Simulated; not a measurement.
# A YN/CaO heterostructure: alignment and tunnelling, part 4 of 6

Wanted: offsets, T(E) and decay with thickness for YN/CaO. The lead is YN rock salt(001) and the layer set into it CaO rock salt(001), on a common net of side 3.415 Å (-1.6 % and +0.0 % against typed lattice constants near PBE's). Layer spacings come from each crystal relaxed along the normal on that net, and the joins take the mean spacing. The first steps treat the bulk crystals alone. r2SCAN has lattice constants of its own, so the true strain differs.

r2SCAN DFT, plane waves, PAW files (the session's first sound run).

So far, slowest decay in the lead, at its filling level (Å⁻¹): step 6 (T(E) of the stack, stack YN 8 / CaO 1, barrier thickness …) 0.0773.

## Step 8: Transmission through the layer, stack YN 8 / CaO 4, barrier thickness 9.59 Å

Level of this step: r2SCAN DFT, plane waves, PAW files; ballistic transmission by layer matching, the first crystal as both leads.

System of this step: YN (8) / CaO (4). The cell holds 24 atoms: 8 N, 8 Y, 4 O and 4 Ca. Its edges and angles: a = 3.415 Å, b = 3.415 Å, c = 29.276 Å, α = 90.0°, β = 90.0°, γ = 90.0°. Regions: 0: YN, 16 atoms (8 N and 8 Y); 1: CaO, 8 atoms (4 O and 4 Ca). The structure's axis is c.

A thicker layer on the same net, with the same lead.

input.yaml

```yaml
crystal:
  lattice:
    - [3.415, 0.0, 0.0]
    - [0.0, 3.415, 0.0]
    - [0.0, 0.0, 29.2764119394]
  atoms:
    - { symbol: "N", position: [0.0, 0.0, 0.0] }
    - { symbol: "Y", position: [0.5, 0.5, 0.0] }
    - { symbol: "N", position: [0.5, 0.5, 0.0842108186] }
    - { symbol: "Y", position: [0.0, 0.0, 0.0842108186] }
    - { symbol: "N", position: [0.0, 0.0, 0.1684216371] }
    - { symbol: "Y", position: [0.5, 0.5, 0.1684216371] }
    - { symbol: "N", position: [0.5, 0.5, 0.2526324557] }
    - { symbol: "Y", position: [0.0, 0.0, 0.2526324557] }
    - { symbol: "N", position: [0.0, 0.0, 0.3368432743] }
    - { symbol: "Y", position: [0.5, 0.5, 0.3368432743] }
    - { symbol: "N", position: [0.5, 0.5, 0.4210540928] }
    - { symbol: "Y", position: [0.0, 0.0, 0.4210540928] }
    - { symbol: "N", position: [0.0, 0.0, 0.5052649114] }
    - { symbol: "Y", position: [0.5, 0.5, 0.5052649114] }
    - { symbol: "N", position: [0.5, 0.5, 0.58947573] }
    - { symbol: "Y", position: [0.0, 0.0, 0.58947573] }
    - { symbol: O, position: [0.0, 0.0, 0.6723703207] }
    - { symbol: Ca, position: [0.5, 0.5, 0.6723703207] }
    - { symbol: O, position: [0.5, 0.5, 0.7539486836] }
    - { symbol: Ca, position: [0.0, 0.0, 0.7539486836] }
    - { symbol: O, position: [0.0, 0.0, 0.8355270464] }
    - { symbol: Ca, position: [0.5, 0.5, 0.8355270464] }
    - { symbol: O, position: [0.5, 0.5, 0.9171054093] }
    - { symbol: Ca, position: [0.0, 0.0, 0.9171054093] }
kpoints:
  mp_grid: { grid: [8, 8, 1] }
scf:
  occupations: { method: fermi_dirac, width: 0.02585 }
  max_iter: 120
hamiltonian:
  xc: r2scan
output:
  eigenvalues: true
  transmission:
    leads: [[6, 8]]
    kpoints: [[0.0, 0.0], [0.5, 0.5]]
    e_range: [-1.75, 2.25]
    de: 0.05
  write_potential: true
  write_density: true
  volumetric_format: npy
```

The run is started by

```
dft run input.yaml --threads 4 --pin off --max-ram 10240MiB --backend cpu --events-out ev --progress --plain --runs-dir out
```

Numbers of over 12 decimals in the logs are rounded to 6 here.

What it wrote:

```text
[...]
Crystal: 24 atoms, lattice volume = 341.428 Å³
Basis set: ecut = 500 eV, 8627 PW (Γ), exchange–correlation on 100×100×864 points (64 copies of the dense FFT grid, shifted against one another)
Bands: 120, of which v1, the nominal top of the filled ones, is band 96 counted from 1 (95 counted from 0)
Symmetry: 16 space group operations
[...]
k-points: 15 of 64
[...]
k-point 14: bands = [... 92 lower, 10.5695, 10.5695, 10.6774, 10.6774, 11.9308, 11.9308, 12.5621, 12.5621, ... 20 higher]
--- Transmission ---
  basis      : 121 plane waves across, 46 finite elements along
  points     : 2, as listed
[...]
channels       : 0.000000e0 a spin
[...]
slowest decay  : 0.0783 /Å at (0.5000, 0.5000)
  junction   : crystal 0 to crystal 0, 8.82 to 35.63 Å
    transmission   : 0.000000e0 a spin
[...]
[key lines of the parts left out:]
SCF converged after 9 iterations
Free energy (F): -43563.904660 eV
Fermi energy:    11.489970 eV
```

The job ended after 38 s (4 threads of Arm Neoverse V2, shared host; peak memory 2.2 GiB).

One spin. Table of transmission, mean over the listed wavevectors by energy, zero at the Fermi level:

```
energy (eV)  transmission, mean over the listed wavevectors
     -1.600                                          0.0249
     -1.400                                          0.0204
     -1.200                                          0.0163
     -1.000                                          0.0123
     -0.800                                         0.00762
     -0.600                                         0.00313
     -0.400                                          2.3e-4
     -0.200                                               0
      0.000                                               0
      0.200                                          1.0e-5
      0.400                                         0.00248
      0.600                                         0.00500
      0.800                                         0.00822
      1.000                                          0.0129
      1.200                                          0.0201
      1.400                                          0.0321
      1.600                                          0.0535
      1.800                                          0.0964
      2.000                                           0.226
      2.150                                           0.757
      2.200                                           0.726
```

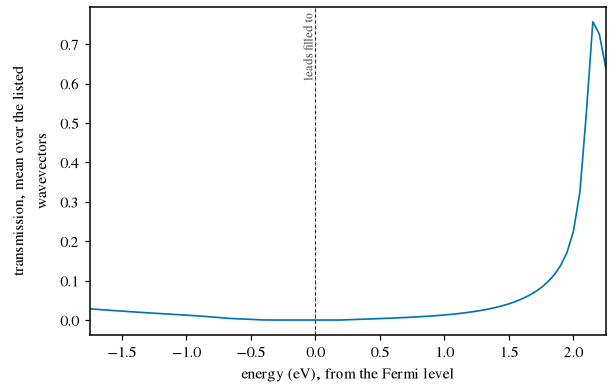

Transmission, mean over the listed wavevectors against energy.

At the listed wavevectors the lead's channels close after -0.30 eV and open again at +0.20 eV (grid energies). At +0.40 eV, 0.2 eV over the upper of these grid energies, the mean transmission is 0.0025, and at -0.50 eV it is 0.0017. In the worse lead the potential repeats within 2.2 meV, which the program lets pass.

## Step 9: T(E) of the stack, stack YN 8 / CaO 5, barrier thickness 11.98 Å

System of this step: YN (8) / CaO (5). The cell holds 26 atoms: 8 N, 8 Y, 5 O and 5 Ca. Its edges and angles: a = 3.415 Å, b = 3.415 Å, c = 31.757 Å, α = 86.9°, β = 86.9°, γ = 90.0°. Regions: 0: YN, 16 atoms (8 N and 8 Y); 1: CaO, 10 atoms (5 O and 5 Ca). The structure's axis is c.

A thicker layer on the same net, with the same lead.

input.yaml

```yaml
crystal:
  lattice:
    - [3.415, 0.0, 0.0]
    - [0.0, 3.415, 0.0]
    - [1.7075, 1.7075, 31.6647336959]
  atoms:
    - { symbol: "N", position: [0.0, 0.0, 0.0] }
    - { symbol: "Y", position: [0.5, 0.5, 0.0] }
    - { symbol: "N", position: [0.4610704035, 0.4610704035, 0.0778591931] }
    - { symbol: "Y", position: [-0.0389295965, -0.0389295965, 0.0778591931] }
    - { symbol: "N", position: [-0.0778591931, -0.0778591931, 0.1557183861] }
    - { symbol: "Y", position: [0.4221408069, 0.4221408069, 0.1557183861] }
    - { symbol: "N", position: [0.3832112104, 0.3832112104, 0.2335775792] }
    - { symbol: "Y", position: [-0.1167887896, -0.1167887896, 0.2335775792] }
    - { symbol: "N", position: [-0.1557183861, -0.1557183861, 0.3114367723] }
    - { symbol: "Y", position: [0.3442816139, 0.3442816139, 0.3114367723] }
    - { symbol: "N", position: [0.3053520173, 0.3053520173, 0.3892959653] }
    - { symbol: "Y", position: [-0.1946479827, -0.1946479827, 0.3892959653] }
    - { symbol: "N", position: [-0.2335775792, -0.2335775792, 0.4671551584] }
    - { symbol: "Y", position: [0.2664224208, 0.2664224208, 0.4671551584] }
    - { symbol: "N", position: [0.2274928243, 0.2274928243, 0.5450143515] }
    - { symbol: "Y", position: [-0.2725071757, -0.2725071757, 0.5450143515] }
    - { symbol: O, position: [-0.3108282968, -0.3108282968, 0.6216565935] }
    - { symbol: Ca, position: [0.1891717032, 0.1891717032, 0.6216565935] }
    - { symbol: O, position: [0.1514590577, 0.1514590577, 0.6970818846] }
    - { symbol: Ca, position: [-0.3485409423, -0.3485409423, 0.6970818846] }
    - { symbol: O, position: [-0.3862535879, -0.3862535879, 0.7725071757] }
    - { symbol: Ca, position: [0.1137464121, 0.1137464121, 0.7725071757] }
    - { symbol: O, position: [0.0760337666, 0.0760337666, 0.8479324668] }
    - { symbol: Ca, position: [-0.4239662334, -0.4239662334, 0.8479324668] }
    - { symbol: O, position: [-0.461678879, -0.461678879, 0.9233577579] }
    - { symbol: Ca, position: [0.038321121, 0.038321121, 0.9233577579] }
kpoints:
  mp_grid: { grid: [8, 8, 1] }
scf:
  occupations: { method: fermi_dirac, width: 0.02585 }
  max_iter: 120
hamiltonian:
  xc: r2scan
output:
  eigenvalues: true
  dos: { projected: true, e_range: [-5, 7], de: 0.05 }
  transmission:
    leads: [[6, 8]]
    kpoints: [[0.0, 0.0], [0.5, 0.5]]
    e_range: [-1.75, 2.25]
    de: 0.05
  write_potential: true
  write_density: true
  volumetric_format: npy
checkpoint:
  write: b5.run
  compress: false
  write_wavefunctions: false
```

What it wrote:

```text
[...]
Crystal: 26 atoms, lattice volume = 369.281 Å³
Basis set: ecut = 500 eV, 9375 PW (Γ), exchange–correlation on 100×100×960 points (64 copies of the dense FFT grid, shifted against one another)
Bands: 130, of which v1, the nominal top of the filled ones, is band 104 counted from 1 (103 counted from 0)
Symmetry: 4 space group operations
k-points: 21 of 64
[...]
k-point 20: bands = [... 100 lower, 10.4238, 10.4273, 10.5321, 10.5343, 11.7944, 11.8012, 12.3807, 12.4067, ... 22 higher]
--- Transmission ---
  basis      : 121 plane waves across, 47 finite elements along
  points     : 2, as listed
[...]
channels       : 0.000000e0 a spin
[...]
slowest decay  : 0.0783 /Å at (0.5000, 0.5000)
  junction   : crystal 0 to crystal 0, 8.82 to 38.01 Å
    transmission   : 0.000000e0 a spin
[...]
[key lines of the parts left out:]
SCF converged after 9 iterations
Free energy (F): -45957.996749 eV
Fermi energy:    11.348770 eV
```

Run time: 60 s. Hardware: 4 threads; peak memory 2.7 GiB.

At the listed wavevectors the lead's channels close after -0.30 eV and open again at +0.20 eV (grid energies). At +0.40 eV, 0.2 eV over the upper of these grid energies, the mean transmission is 4.2e-4, and at -0.50 eV it is 3.6e-4. In the worse lead the potential repeats within 2.2 meV, which the program lets pass.

## Step 10: The series together

Times are for 4 threads of Arm Neoverse V2, shared host. The runs compared:

```
no.  barrier thickness (Å)  potential step in the lower lead (meV)  time  memory (GiB)
  1                   2.43                                     2.3  30 s           1.7
  2                   4.82                                     2.2  28 s           1.7
  3                   9.59                                     2.2  38 s           2.2
  4                  11.98                                     2.2  60 s           2.7
```

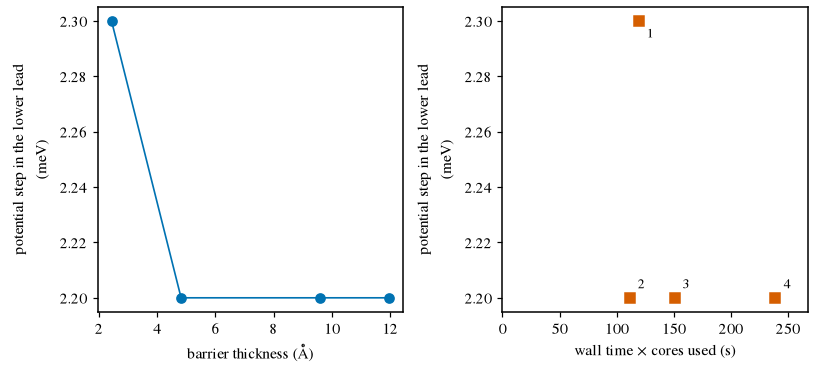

The series as plots; the last panel sets the first result against cost, with the runs numbered as in the table.

The runs together. The transmission, mean over the listed wavevectors by energy, zero at the Fermi level:

```
energy (eV)   2.43    4.82     9.59    11.98
    -1.7500   1.01   0.241   0.0283   0.0107
    -1.5000   1.24   0.283   0.0226  0.00721
    -1.2500   1.37   0.298   0.0173  0.00495
    -1.0500   1.42   0.286   0.0134  0.00366
    -1.0000   1.42   0.277   0.0123  0.00336
    -0.7500  0.734   0.147  0.00639  0.00141
    -0.5000  0.771  0.0591  0.00168   3.6e-4
    -0.2500      0       0        0        0
     0.0000      0       0        0        0
     0.2500  0.209  0.0268   6.7e-4   1.1e-4
     0.5000  0.565   0.113  0.00369   6.6e-4
     0.7500  0.690   0.169  0.00731  0.00148
     1.0000  0.755   0.216   0.0129  0.00304
     1.2500  0.793   0.263   0.0225  0.00645
     1.5000  0.819   0.313   0.0412   0.0150
     1.7500  0.837   0.370   0.0823   0.0412
     2.0000  0.849   0.441    0.226    0.278
     2.0500  0.850   0.458    0.325    0.658
     2.1500  0.852   0.494    0.757    0.463
     2.2500  0.853   0.535    0.641    0.628
```

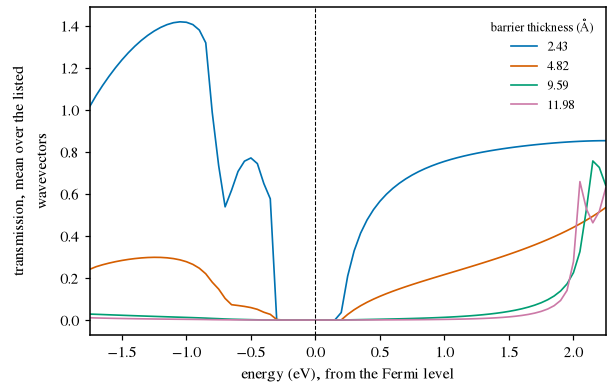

Transmission, mean over the listed wavevectors against energy.

## Step 11: Band offsets

This step: Band offsets by the line-up of averaged potentials, r2SCAN DFT, plane waves, PAW files.

The middles of both crystals in the thickest stack are taken as bulk-like. The averaged potential there ties each bulk run's band edges to one scale.

align.yaml

```yaml
offset:
  left: { bulk: { run: YN.run }, window: [6.761, 11.691], period: 2.4654 }
  right: { bulk: { run: CaO.run }, window: [23.081, 27.074], period: 2.3883 }
  interface: { run: b5.run, axis: 3 }
```

The run is started by

```
dft align-bands align.yaml -- --threads 4 --pin off
```

What it wrote:

```text
valence offset -1.992 eV, conduction offset +1.671 eV (right less left)
  left: levels by r2scan on the potential of r2scan; from 6.76 to 11.69 Å its average varies by 0.0010 eV and climbs by -0.0006; the bulk's density to 0.00 %
  right: levels by r2scan on the potential of r2scan; from 23.08 to 27.07 Å its average varies by 0.0088 eV and climbs by -0.0066; the bulk's density to 0.00 %
  line-up +1.7432 eV
```

It took 0.08 s on 4 threads.

Numbers from this step:

```yaml
valence_band_offset: -1.992 eV
conduction_band_offset: 1.671 eV
line_up_of_the_mean_potentials: 1.743 eV
climb_of_the_potential_across_the_left_window: -6.34e-4 eV
climb_of_the_potential_across_the_right_window: -0.006570 eV
```

The valence offset is -1.99 eV. Inside the windows the averaged potential varies by 0.0088 eV at most, within the program's limit of 0.03 eV. By hand: the valence edge lies +7.267 eV from the mean potential in the first crystal and +3.533 eV in the second, and the means differ by +1.743 eV across the join, so the offset is (+3.533) − (+7.267) + (+1.743) = -1.992 eV.

## Step 12: The alignment as a diagram

This step: Band alignment, r2SCAN DFT, plane waves, PAW files.

No new run: the edges on one scale.

Band alignment, in eV, zero at the valence edge of the left side:

```
              conduction bottom  valence top
 YN (r2SCAN)               0.50         0.00
CaO (r2SCAN)               2.17        -1.99
```

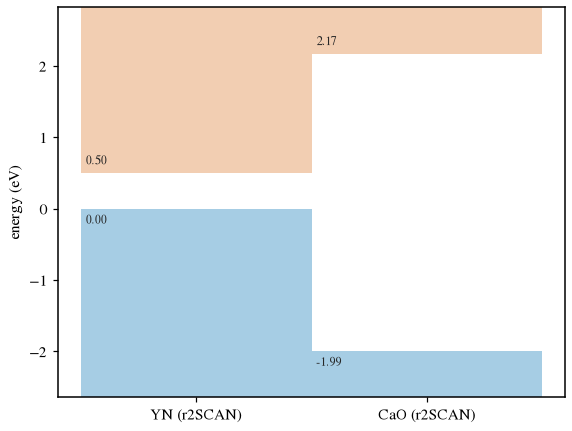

Band alignment. Shaded: valence and conduction bands.

[end of part 4 of 6]

[Logs are printed without paths, hosts, clocks, repeated set-up lines and the standing remarks that a program may print on its own settings, such as how far it seeks lower states.]

[Hosts, paths, dates, database ids (printed as entryN), source tags and the programs' standing remarks are cut or masked in the printed files.]
